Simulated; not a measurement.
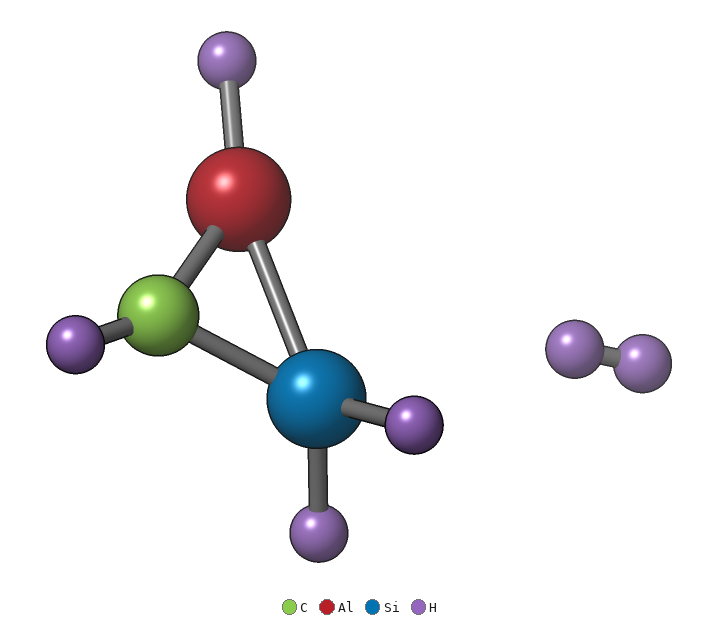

Charge −1, singlet. The computed structure is the end point of a PBE0-D4/def2-TZVPD optimisation. No frequency run is at hand to confirm it as a minimum. Properties computed with RKS r2SCAN-D4/def2-TZVPPD.

### Estimate the dispersion correction.

−4.7 kJ/mol.

Run time: the r2SCAN-D4/def2-TZVPPD run behind this (9 atoms in its input) took 8 s on 2 threads of Arm Neoverse V1. The host was shared with other jobs. The program was a development build.
